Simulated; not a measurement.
```sh
dft run in.yaml --threads 2 --pin off --events-out ev --progress --plain --max-ram 4352MiB
```

```yaml
crystal:
  periodic: [false, false, false]
  atoms:
    - {symbol: O, position_ang: [-0.703510, -2.160917, 0.230919]}
    - {symbol: C, position_ang: [-0.509679, -0.890562, 0.003482]}
    - {symbol: Si, position_ang: [0.504329, 0.659336, 0.308922]}
    - {symbol: S, position_ang: [-1.482129, 0.076810, -0.913714]}
    - {symbol: H, position_ang: [1.472850, 0.261344, -0.804947]}
    - {symbol: H, position_ang: [0.013149, -2.498094, 0.785170]}
basis:
  gaussian: {orbitals: def2-TZVPP}
hamiltonian: {xc: r2scan, dispersion: d4}
```

Work out the structure from the coordinates.

The molecule is CH₂OSSi. This geometry has C1 symmetry. Coordination, clear cases only: 1 O bent; 1 Si trigonal pyramidal.

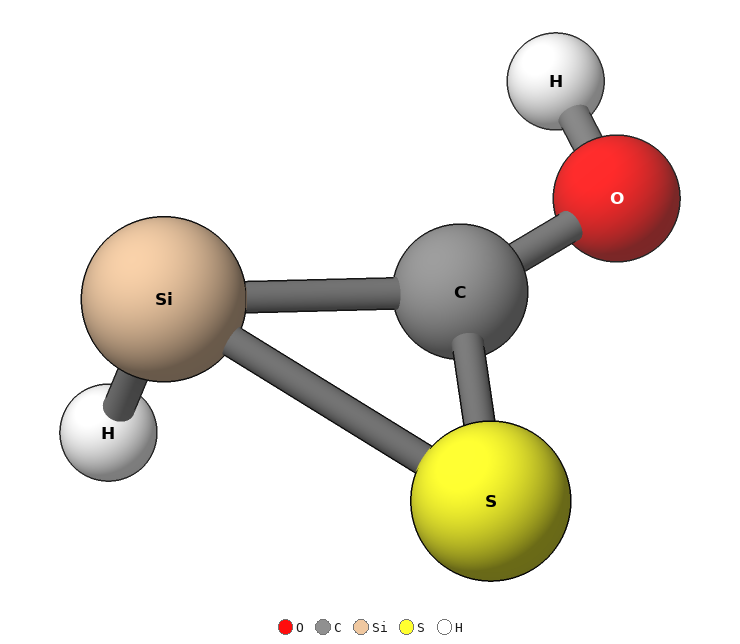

Run time: the r2SCAN-D4/def2-TZVPP run behind this (6 atoms in its input) needed 3.5 s (wall time) on 2 threads of AMD EPYC 7R43. The host was shared, so the time is rough. The program was a development build.
